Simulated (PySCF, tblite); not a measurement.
# CHN: deprotonation, NMR shifts

Wanted: deprotonation, NMR shifts for CHN (`C#N`).

Programs: tblite 0.8.0 and PySCF 2.14.0, with routines of our own; each step states its level. All values are computed. Atoms count from 0.

### 1 The starting structure

3 atoms, charge 0, multiplicity 1; geometry from: start built from the parent or by distance geometry.

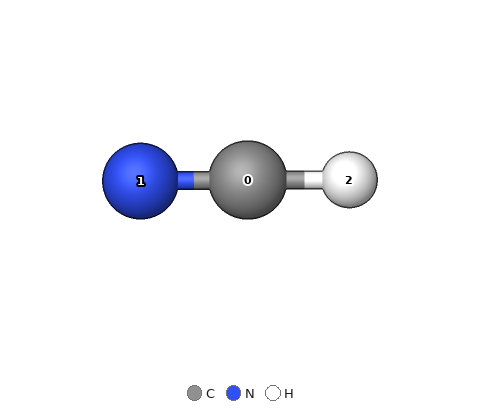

The starting geometry (carbon grey, nitrogen blue, hydrogen white).

### 2 Relaxing the molecule with GFN2-xTB

The job: settings as JSON, then the geometry in Å.

```
{"job": {"kind": "relax", "xc": "GFN2-xTB", "basis": "xTB"}, "charge": 0, "multiplicity": 1}
C     -0.012400    -0.002900    -0.005300
N      1.116800     0.022400    -0.023000
H     -1.081400    -0.024600     0.003200
```

Command:

```
$ OMP_NUM_THREADS=1 python redox_run.py task.json out
```

One launch serves the whole session: the jobs run in the order shown.

Log:

```text
step      E/eV     max force
  0    -149.76696    1.444
  1    -149.71983    3.930
  2    -149.77313    0.131
  3    -149.77323    0.029
  4    -149.77325    0.018
  5    -149.77326    0.013
  6    -149.77327    0.012
  7    -149.77327    0.005
```

Relaxation path: (the energy doesn't fall at every step)

```tsv
step	energy from step 0 (eV)	largest force (eV/Å)
0	0.0000	1.4442
1	0.0471	3.9298
2	-0.0062	0.1307
3	-0.0063	0.0288
4	-0.0063	0.0183
5	-0.0063	0.0127
6	-0.0063	0.0122
7	-0.0063	0.0050
```

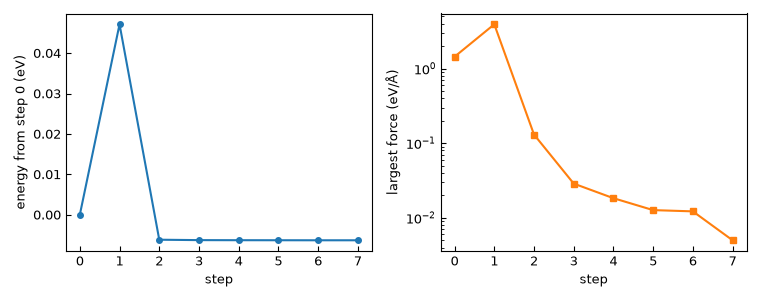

Energy and force, step by step.

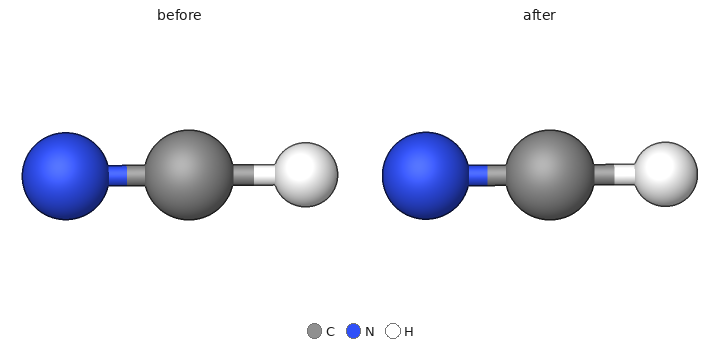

The geometry before (left) and after (right).

Distances of close pairs at the start and the end, largest changes first:

```tsv
bond	before (Å)	after (Å)	change (Å)
C0–H2	1.069	1.058	-0.011
C0–N1	1.130	1.138	+0.008
```

The end geometry stands in the next job.

### 3 Harmonic vibrations with GFN2-xTB

The job: settings as JSON, then the geometry in Å.

```
{"job": {"kind": "ir", "xc": "GFN2-xTB", "basis": "xTB"}, "charge": 0, "multiplicity": 1}
C     -0.018772    -0.002262    -0.008037
N      1.118531     0.022113    -0.021687
H     -1.076797    -0.024927     0.004618
```

Log:

```text
mode    cm-1     km/mol
  1     776.5     10.30
  2     776.6     10.30
  3    2295.5     25.50
  4    3288.1      9.23
ZPE 42.687  H(298)-E 51.812  G(298)-E -8.127 kJ/mol  S 201.04 J/(mol K)
```

Hardware: 1 thread of AMD EPYC 9R45, shared host.

The strongest bands and the atoms that carry them (share of the mass-weighted mode):

```tsv
cm⁻¹	km/mol	atoms
776	10.3	H2 73 %, C0 23 %
777	10.3	H2 73 %, C0 23 %
2296	25.5	N1 47 %, C0 40 %, H2 13 %
3288	9.2	H2 83 %, C0 15 %
```

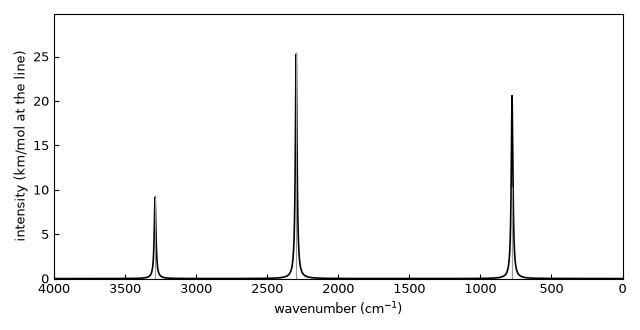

The infrared spectrum from these modes, unscaled. Lines are broadened to a width of 14 cm⁻¹ (Lorentzian).

### 4 Geometry optimisation at PBE0-D3(BJ)/ma-def2-SVP

The job: settings as JSON, then the geometry in Å.

```
{"job": {"xc": "PBE0", "basis": "ma-def2-SVP", "d3": "d3bj", "grid": 1, "kind": "geom"}, "charge": 0, "multiplicity": 1}
C     -0.018772    -0.002262    -0.008037
N      1.118531     0.022113    -0.021687
H     -1.076797    -0.024927     0.004618
```

Log:

```text
step   0  E = -93.24023591  max force = 0.042200
step   1  E = -93.24120864  max force = 0.002441
step   2  E = -93.24121190  max force = 0.000297
optimisation converged
```

Wall time 0.61 s (1 thread of AMD EPYC 9R45, shared host).

Relaxation path:

```tsv
step	energy from step 0 (eV)	largest force component (eV/Å)
0	0.0000	2.1700
1	-0.0265	0.1255
2	-0.0266	0.0153
```

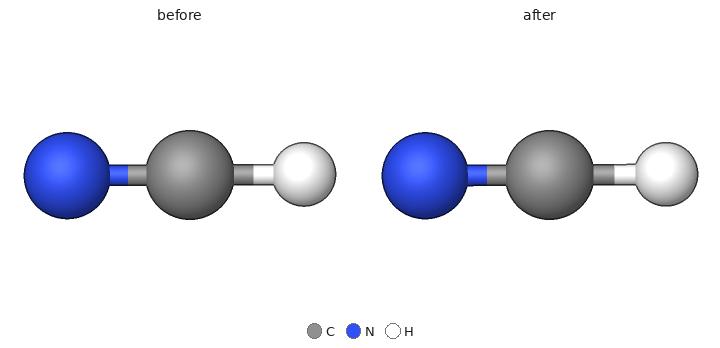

The geometry before (left) and after (right).

Close pairs (by a distance rule), those that changed most:

```tsv
bond	before (Å)	after (Å)	change (Å)
C0–H2	1.058	1.080	+0.022
C0–N1	1.138	1.154	+0.016
```

The end geometry stands in the next job.

```tsv
at the end point	value
point group (found at 0.08 Å tolerance)	Cinfv
rotational constants (GHz, main isotopes)	44.288, 44.288
dipole moment (D)	3.08
```

### 5 Harmonic vibrations (CHN): PBE0-D3(BJ)/ma-def2-SVP

The job: settings as JSON, then the geometry in Å.

```
{"job": {"xc": "PBE0", "basis": "ma-def2-SVP", "d3": "d3bj", "grid": 2, "kind": "hessian"}, "charge": 0, "multiplicity": 1}
C     -0.017076    -0.002242    -0.008053
N      1.136377     0.023058    -0.022237
H     -1.096658    -0.025853     0.005181
```

Log:

```text
coarse grid: 2768 points
cycle   1  E = -93.1985650739  dE =  1.042e-01  |g| = 3.391e-01  |ddm| = 1.916e+00
cycle   2  E = -93.0713133709  dE =  1.273e-01  |g| = 8.237e-01  |ddm| = 9.746e-01
cycle   3  E = -93.2301736295  dE = -1.589e-01  |g| = 3.228e-02  |ddm| = 6.085e-01
cycle   4  E = -93.2304362887  dE = -2.627e-04  |g| = 1.259e-02  |ddm| = 4.201e-02
cycle   5  E = -93.2304765365  dE = -4.025e-05  |g| = 8.173e-04  |ddm| = 1.360e-02
cycle   6  E = -93.2304767298  dE = -1.933e-07  |g| = 1.786e-04  |ddm| = 9.691e-04
final grid: 27576 points
cycle   7  E = -93.2412176692  dE = -4.475e-06  |g| = 2.236e-03  |ddm| = 7.878e-03
cycle   8  E = -93.2412173374  dE =  3.318e-07  |g| = 2.701e-03  |ddm| = 4.437e-03
cycle   9  E = -93.2412187381  dE = -1.401e-06  |g| = 1.248e-03  |ddm| = 2.595e-03
cycle  10  E = -93.2412190895  dE = -3.513e-07  |g| = 2.358e-05  |ddm| = 8.990e-04
cycle  11  E = -93.2412190896  dE = -1.115e-10  |g| = 6.353e-06  |ddm| = 4.163e-05
cycle  12  E = -93.2412190896  dE = -8.569e-12  |g| = 6.351e-07  |ddm| = 7.876e-06
converged SCF energy = -93.2412190896

mode    cm-1
  1     759.9
  2     759.9
  3    2238.5
  4    3468.3
ZPE 43.224  H(298)-E 52.378  G(298)-E -7.675 kJ/mol  S 201.42 J/(mol K)
```

It took 1.7 s on 1 thread of AMD EPYC 9R45, shared host.

Zero-point energy 43.22 kJ/mol (xTB gave 42.69).

### 6 Single point (CHN): wB97X-D3(BJ)/ma-def2-TZVP

Geometry: PBE0-D3(BJ)/ma-def2-SVP.

The job: settings as JSON, then the geometry in Å.

```
{"job": {"kind": "sp", "xc": "wB97X", "basis": "ma-def2-TZVP", "d3": "d3bj", "grid": 2}, "charge": 0, "multiplicity": 1}
C     -0.017076    -0.002242    -0.008053
N      1.136377     0.023058    -0.022237
H     -1.096658    -0.025853     0.005181
```

Log:

```text
coarse grid: 2768 points
cycle   1  E = -93.4451819202  dE =  7.578e-02  |g| = 4.293e-01  |ddm| = 1.363e+00
cycle   2  E = -93.4017075859  dE =  4.347e-02  |g| = 6.804e-01  |ddm| = 6.387e-01
cycle   3  E = -93.4953795929  dE = -9.367e-02  |g| = 3.330e-02  |ddm| = 3.177e-01
cycle   4  E = -93.4956678197  dE = -2.882e-04  |g| = 5.511e-03  |ddm| = 3.643e-02
cycle   5  E = -93.4956827252  dE = -1.491e-05  |g| = 1.352e-03  |ddm| = 1.108e-02
cycle   6  E = -93.4956834589  dE = -7.337e-07  |g| = 4.533e-04  |ddm| = 3.051e-03
final grid: 27576 points
cycle   7  E = -93.4897947407  dE = -1.095e-05  |g| = 1.067e-03  |ddm| = 1.892e-02
cycle   8  E = -93.4897949254  dE = -1.847e-07  |g| = 8.608e-04  |ddm| = 1.350e-03
cycle   9  E = -93.4897950498  dE = -1.244e-07  |g| = 3.588e-04  |ddm| = 5.994e-04
cycle  10  E = -93.4897950795  dE = -2.969e-08  |g| = 7.876e-05  |ddm| = 2.103e-04
cycle  11  E = -93.4897950813  dE = -1.769e-09  |g| = 1.299e-05  |ddm| = 8.802e-05
converged SCF energy = -93.4897950813
```

It took 0.3 s on 1 thread of AMD EPYC 9R45, shared host.

### 7 Geometry optimisation with GFN2-xTB

This step treats CN−, `[C-]#N`.

The job: settings as JSON, then the geometry in Å.

```
{"job": {"kind": "relax", "xc": "GFN2-xTB", "basis": "xTB"}, "charge": -1, "multiplicity": 1}
C     -0.000800    -0.008400    -0.013300
N      1.125600     0.031700    -0.045300
```

Log:

```text
step      E/eV     max force
  0    -138.83960    9.269
  1    -137.93552   10.161
  2    -139.02128    4.452
  3    -138.98370    6.486
  4    -139.14392    0.949
  5    -139.14852    0.169
  6    -139.14867    0.006
```

Hardware: 1 thread of AMD EPYC 9R45, shared host.

Step by step: (the energy doesn't fall at every step)

```tsv
step	energy from step 0 (eV)	largest force (eV/Å)
0	0.0000	9.2685
1	0.9041	10.1615
2	-0.1817	4.4516
3	-0.1441	6.4857
4	-0.3043	0.9490
5	-0.3089	0.1692
6	-0.3091	0.0060
```

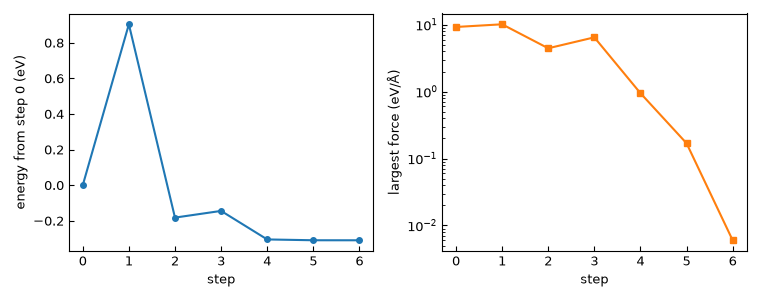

Energy and largest force along the relaxation.

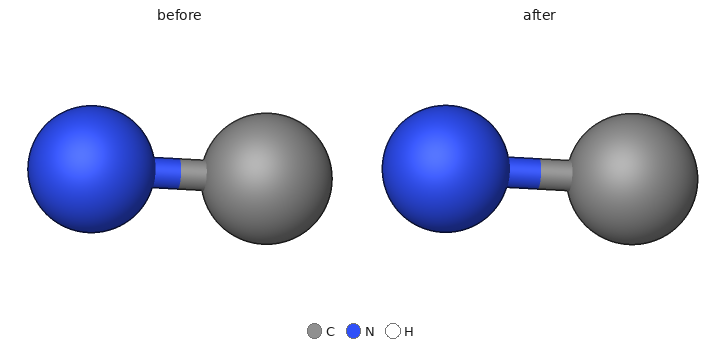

The geometry before (left) and after (right).

The bond:

```tsv
bond	before (Å)	after (Å)	change (Å)
C0–N1	1.128	1.200	+0.073
```

The end geometry stands in the next job.

### 8 Harmonic vibrations with GFN2-xTB

The job: settings as JSON, then the geometry in Å.

```
{"job": {"kind": "ir", "xc": "GFN2-xTB", "basis": "xTB"}, "charge": -1, "multiplicity": 1}
C     -0.037010    -0.009646    -0.012310
N      1.161825     0.032999    -0.046277
```

Log:

```text
mode    cm-1     km/mol
  1    2044.3     23.67
ZPE 12.228  H(298)-E 20.905  G(298)-E -37.895 kJ/mol  S 197.22 J/(mol K)
```

The strongest bands and the atoms that carry them (share of the mass-weighted mode):

```tsv
cm⁻¹	km/mol	atoms
2044	23.7	C0 54 %, N1 46 %
```

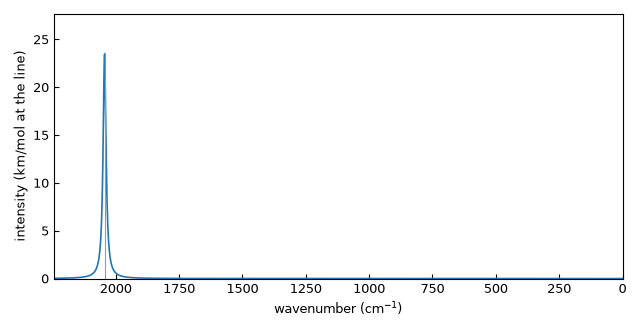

The infrared spectrum from these modes, unscaled. Lines are broadened to a width of 14 cm⁻¹ (Lorentzian).

### 9 Relaxing the molecule at PBE0-D3(BJ)/ma-def2-SVP

This step treats CN−, `[C-]#N`.

The job: settings as JSON, then the geometry in Å.

```
{"job": {"xc": "PBE0", "basis": "ma-def2-SVP", "d3": "d3bj", "grid": 1, "kind": "geom"}, "charge": -1, "multiplicity": 1}
C     -0.037010    -0.009646    -0.012310
N      1.161825     0.032999    -0.046277
```

Log:

```text
step   0  E = -92.67349791  max force = 0.043136
step   1  E = -92.67438636  max force = 0.000947
step   2  E = -92.67438710  max force = 0.000126
optimisation converged
```

Wall time 0.3 s (1 thread of AMD EPYC 9R45, shared host).

The steps of the relaxation:

```tsv
step	energy from step 0 (eV)	largest force component (eV/Å)
0	0.0000	2.2181
1	-0.0242	0.0487
2	-0.0242	0.0065
```

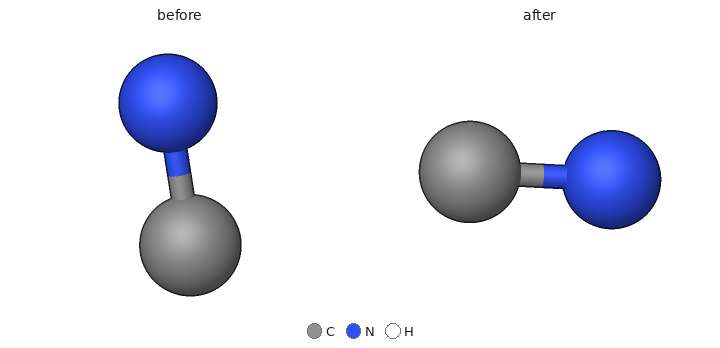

Before and after, at one scale.

The bond:

```tsv
bond	before (Å)	after (Å)	change (Å)
C0–N1	1.200	1.179	-0.021
```

The final coordinates are the input of the step that follows.

```tsv
at the end point	value
point group (found at 0.08 Å tolerance)	Cinfv
rotational constants (GHz, main isotopes)	56.283, 56.283
```

### 10 Harmonic vibrations (CN−, [C-]#N, multiplicity 1): PBE0-D3(BJ)/ma-def2-SVP

The job: settings as JSON, then the geometry in Å.

```
{"job": {"xc": "PBE0", "basis": "ma-def2-SVP", "d3": "d3bj", "grid": 2, "kind": "hessian"}, "charge": -1, "multiplicity": 1}
C      0.731281    -0.368191     0.388506
N      0.393530     0.391544    -0.447094
```

Log:

```text
coarse grid: 2152 points
cycle   1  E = -92.6130865964  dE = -5.745e-03  |g| = 3.773e-01  |ddm| = 1.734e+00
cycle   2  E = -92.5515570383  dE =  6.153e-02  |g| = 6.560e-01  |ddm| = 1.167e+00
cycle   3  E = -92.6581077096  dE = -1.066e-01  |g| = 1.400e-01  |ddm| = 6.310e-01
cycle   4  E = -92.6632327066  dE = -5.125e-03  |g| = 1.428e-02  |ddm| = 1.972e-01
cycle   5  E = -92.6632819974  dE = -4.929e-05  |g| = 1.643e-03  |ddm| = 2.374e-02
cycle   6  E = -92.6632827190  dE = -7.216e-07  |g| = 2.103e-04  |ddm| = 3.676e-03
final grid: 22200 points
cycle   7  E = -92.6743908781  dE = -1.685e-06  |g| = 2.417e-03  |ddm| = 9.282e-03
cycle   8  E = -92.6743897354  dE =  1.143e-06  |g| = 3.398e-03  |ddm| = 6.637e-03
cycle   9  E = -92.6743923544  dE = -2.619e-06  |g| = 1.074e-03  |ddm| = 2.844e-03
cycle  10  E = -92.6743926406  dE = -2.863e-07  |g| = 2.038e-05  |ddm| = 1.188e-03
cycle  11  E = -92.6743926408  dE = -1.133e-10  |g| = 3.362e-06  |ddm| = 4.695e-05
cycle  12  E = -92.6743926408  dE = -5.514e-12  |g| = 4.878e-07  |ddm| = 1.461e-05
converged SCF energy = -92.6743926408

mode    cm-1
  1    2173.6
ZPE 13.001  H(298)-E 21.678  G(298)-E -37.033 kJ/mol  S 196.92 J/(mol K)
```

It took 0.94 s on 1 thread of AMD EPYC 9R45, shared host.

Zero-point energy 13.00 kJ/mol (xTB gave 12.23).

### 11 Single point (CN−, [C-]#N, multiplicity 1): wB97X-D3(BJ)/ma-def2-TZVP

Geometry: PBE0-D3(BJ)/ma-def2-SVP.

The job: settings as JSON, then the geometry in Å.

```
{"job": {"kind": "sp", "xc": "wB97X", "basis": "ma-def2-TZVP", "d3": "d3bj", "grid": 2}, "charge": -1, "multiplicity": 1}
C      0.731281    -0.368191     0.388506
N      0.393530     0.391544    -0.447094
```

Log:

```text
coarse grid: 2152 points
cycle   1  E = -92.8691798930  dE = -8.562e-02  |g| = 4.253e-01  |ddm| = 1.217e+00
cycle   2  E = -92.8720379943  dE = -2.858e-03  |g| = 5.234e-01  |ddm| = 6.181e-01
cycle   3  E = -92.9267866757  dE = -5.475e-02  |g| = 7.224e-02  |ddm| = 2.691e-01
cycle   4  E = -92.9279459688  dE = -1.159e-03  |g| = 2.314e-02  |ddm| = 6.178e-02
cycle   5  E = -92.9281102112  dE = -1.642e-04  |g| = 3.004e-03  |ddm| = 3.026e-02
cycle   6  E = -92.9281180947  dE = -7.883e-06  |g| = 7.630e-04  |ddm| = 9.189e-03
final grid: 22200 points
cycle   7  E = -92.9223869691  dE = -8.018e-06  |g| = 7.921e-04  |ddm| = 1.185e-02
cycle   8  E = -92.9223871860  dE = -2.169e-07  |g| = 2.752e-04  |ddm| = 1.465e-03
cycle   9  E = -92.9223872090  dE = -2.305e-08  |g| = 2.194e-04  |ddm| = 6.377e-04
cycle  10  E = -92.9223872205  dE = -1.145e-08  |g| = 8.470e-05  |ddm| = 2.418e-04
cycle  11  E = -92.9223872225  dE = -2.068e-09  |g| = 1.505e-05  |ddm| = 1.213e-04
converged SCF energy = -92.9223872225
```

Wall time 0.21 s (1 thread of AMD EPYC 9R45, shared host).

### 12 Single point (CHN): wB97X-D3(BJ)/ma-def2-TZVP in dimethylsulfoxide

Geometry: PBE0-D3(BJ)/ma-def2-SVP.

The job: settings as JSON, then the geometry in Å.

```
{"job": {"kind": "sp", "xc": "wB97X", "basis": "ma-def2-TZVP", "d3": "d3bj", "grid": 2, "solvent": "dimethylsulfoxide"}, "charge": 0, "multiplicity": 1}
C     -0.017076    -0.002242    -0.008053
N      1.136377     0.023058    -0.022237
H     -1.096658    -0.025853     0.005181
```

Log:

```text
final grid: 27576 points
cycle   1  E = -93.4987239174  dE = -1.222e-03  |g| = 5.694e-02  |ddm| = 1.229e-01
cycle   2  E = -93.4984107218  dE =  3.132e-04  |g| = 7.136e-02  |ddm| = 6.112e-02
cycle   3  E = -93.4994244666  dE = -1.014e-03  |g| = 4.857e-03  |ddm| = 3.406e-02
cycle   4  E = -93.4994368282  dE = -1.236e-05  |g| = 4.869e-04  |ddm| = 1.377e-02
cycle   5  E = -93.4994369299  dE = -1.017e-07  |g| = 1.431e-04  |ddm| = 1.064e-03
cycle   6  E = -93.4994369377  dE = -7.782e-09  |g| = 1.895e-05  |ddm| = 2.899e-04
converged SCF energy = -93.4994369377
```

Run time: 0.26 s. Hardware: 1 thread of AMD EPYC 9R45, shared host.

### 13 Single point (CN−, [C-]#N, multiplicity 1): wB97X-D3(BJ)/ma-def2-TZVP in dimethylsulfoxide

Geometry: PBE0-D3(BJ)/ma-def2-SVP.

The job: settings as JSON, then the geometry in Å.

```
{"job": {"kind": "sp", "xc": "wB97X", "basis": "ma-def2-TZVP", "d3": "d3bj", "grid": 2, "solvent": "dimethylsulfoxide"}, "charge": -1, "multiplicity": 1}
C      0.731281    -0.368191     0.388506
N      0.393530     0.391544    -0.447094
```

Log:

```text
final grid: 22200 points
cycle   1  E = -93.0305060979  dE = -1.151e-03  |g| = 2.068e-02  |ddm| = 1.413e-01
cycle   2  E = -93.0306005955  dE = -9.450e-05  |g| = 1.841e-02  |ddm| = 5.178e-02
cycle   3  E = -93.0306705401  dE = -6.994e-05  |g| = 5.016e-03  |ddm| = 1.199e-02
cycle   4  E = -93.0306793383  dE = -8.798e-06  |g| = 1.411e-03  |ddm| = 1.028e-02
cycle   5  E = -93.0306803436  dE = -1.005e-06  |g| = 1.639e-04  |ddm| = 4.789e-03
cycle   6  E = -93.0306803752  dE = -3.166e-08  |g| = 3.790e-05  |ddm| = 6.500e-04
cycle   7  E = -93.0306803769  dE = -1.629e-09  |g| = 5.248e-06  |ddm| = 1.875e-04
converged SCF energy = -93.0306803769
```

Run time: 0.21 s. Hardware: 1 thread of AMD EPYC 9R45, shared host.

### 14 Single point (CHN): wB97X-D3(BJ)/ma-def2-TZVP in toluene

Geometry: PBE0-D3(BJ)/ma-def2-SVP.

The job: settings as JSON, then the geometry in Å.

```
{"job": {"kind": "sp", "xc": "wB97X", "basis": "ma-def2-TZVP", "d3": "d3bj", "grid": 2, "solvent": "toluene"}, "charge": 0, "multiplicity": 1}
C     -0.017076    -0.002242    -0.008053
N      1.136377     0.023058    -0.022237
H     -1.096658    -0.025853     0.005181
```

Log:

```text
final grid: 27576 points
cycle   1  E = -93.4940543178  dE = -2.621e-04  |g| = 3.127e-02  |ddm| = 6.384e-02
cycle   2  E = -93.4938942533  dE =  1.601e-04  |g| = 4.279e-02  |ddm| = 3.319e-02
cycle   3  E = -93.4942565549  dE = -3.623e-04  |g| = 1.585e-03  |ddm| = 1.992e-02
cycle   4  E = -93.4942579145  dE = -1.360e-06  |g| = 2.483e-04  |ddm| = 4.482e-03
cycle   5  E = -93.4942579371  dE = -2.262e-08  |g| = 6.430e-05  |ddm| = 4.750e-04
cycle   6  E = -93.4942579386  dE = -1.451e-09  |g| = 7.978e-06  |ddm| = 1.227e-04
converged SCF energy = -93.4942579386
```

Wall time 0.26 s (1 thread of AMD EPYC 9R45, shared host).

### 15 Single point (CN−, [C-]#N, multiplicity 1): wB97X-D3(BJ)/ma-def2-TZVP in toluene

Geometry: PBE0-D3(BJ)/ma-def2-SVP.

The job: settings as JSON, then the geometry in Å.

```
{"job": {"kind": "sp", "xc": "wB97X", "basis": "ma-def2-TZVP", "d3": "d3bj", "grid": 2, "solvent": "toluene"}, "charge": -1, "multiplicity": 1}
C      0.731281    -0.368191     0.388506
N      0.393530     0.391544    -0.447094
```

Log:

```text
final grid: 22200 points
cycle   1  E = -92.9860932814  dE = -4.300e-04  |g| = 1.245e-02  |ddm| = 9.603e-02
cycle   2  E = -92.9861307496  dE = -3.747e-05  |g| = 1.119e-02  |ddm| = 3.762e-02
cycle   3  E = -92.9861565429  dE = -2.579e-05  |g| = 3.249e-03  |ddm| = 8.393e-03
cycle   4  E = -92.9861602530  dE = -3.710e-06  |g| = 9.554e-04  |ddm| = 8.517e-03
cycle   5  E = -92.9861607049  dE = -4.519e-07  |g| = 6.871e-05  |ddm| = 4.417e-03
cycle   6  E = -92.9861607108  dE = -5.897e-09  |g| = 1.705e-05  |ddm| = 3.734e-04
converged SCF energy = -92.9861607108
```

Wall time 0.2 s (1 thread of AMD EPYC 9R45, shared host).

[end of part 1 of 2]
